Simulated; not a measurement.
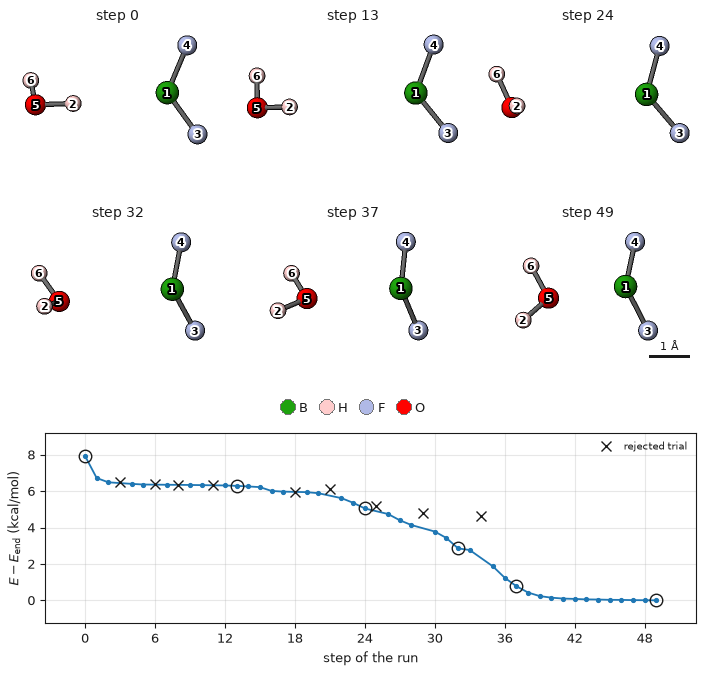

Frames of a relaxation of BH2OF2 (multiplicity 2), marked on the history of the run. The picture is a ball-and-stick view, seen at a tilt.

The run was meant to prepare an end point of a later path (reaction) calculation, from a guessed geometry; whether the relaxed structure still is that end point isn't judged here.

Computed with UHF/def2-SVP. Settings: collinear spin; force threshold 0.03 eV/Å; at most 50 steps.

Describe the path.

Answer. The relaxation stopped without meeting its thresholds, so the last structure isn't shown to be converged. It used up its limit of 50 steps. The largest move after the best rigid fit is that of O5, 1.09 Å. By element the largest moves are O 1.09 Å, H 0.89 Å, F 0.72 Å, B 0.43 Å. Among the contacts that change: B1–O5 3.360 → 2.154 Å, B1–F4 1.295 → 1.317 Å, H2–O5 0.968 → 0.947 Å, B1–F3 1.294 → 1.312 Å. Bond angles that change, for instance: H2–O5–H6 104.5° → 107.1°, F3–B1–F4 121.2° → 119.0°. The energy falls by 7.93 kcal/mol in 40 accepted moves (49 points after the start). The largest force component goes from 1.4 to 0.03 eV/Å. The line search rejected the trial steps at points 3, 6, 8, 11, 18, 21, 25, 29 and more of the run, counted from 0. The forces were under the threshold at step 9 (counted from 0), but the run went on from there. Cost: 45 s on 1 thread of Arm Neoverse V1, with other jobs on the host, peak memory 0.12 GiB. From step 0 to 13: H2 moves most (0.48 Å), energy −1.65 kcal/mol. From step 13 to 24: O5 moves most (0.53 Å), energy −1.24 kcal/mol. From step 24 to 32: O5 moves most (0.46 Å), energy −2.19 kcal/mol. From step 32 to 37: H6 moves most (0.43 Å), energy −2.07 kcal/mol. From step 37 to 49: H6 moves most (0.39 Å), energy −0.78 kcal/mol.

```csv
step,"E − E(0), kcal/mol","largest force component, eV/Å",note
0,0.00,1.4032,
1,-1.22,0.4929,
2,-1.45,0.2916,
3,-1.41,0.4717,rejected
4,-1.54,0.0935,
5,-1.57,0.0690,
6,-1.57,0.1997,rejected
7,-1.59,0.0782,
8,-1.58,0.2069,rejected
9,-1.60,0.0214,
10,-1.61,0.1279,
12,-1.62,0.1051,
14,-1.68,0.1797,
16,-1.93,0.1385,
18,-1.96,0.4247,rejected
20,-2.05,0.6539,
22,-2.32,0.3871,
24,-2.89,0.5029,
26,-3.19,0.4524,
28,-3.80,0.3738,
31,-4.51,0.5958,
33,-5.17,1.2227,
35,-6.07,0.8999,
37,-7.16,0.7349,
39,-7.70,0.2779,
41,-7.83,0.2556,
43,-7.88,0.0723,
45,-7.90,0.0701,
47,-7.92,0.0570,
49,-7.93,0.0302,
```

Limits of the set-up: the start holds two separate molecules, 2.4 Å apart at their closest, whose relative position is a soft coordinate and is computed without a dispersion correction; Hartree-Fock leaves out electron correlation.
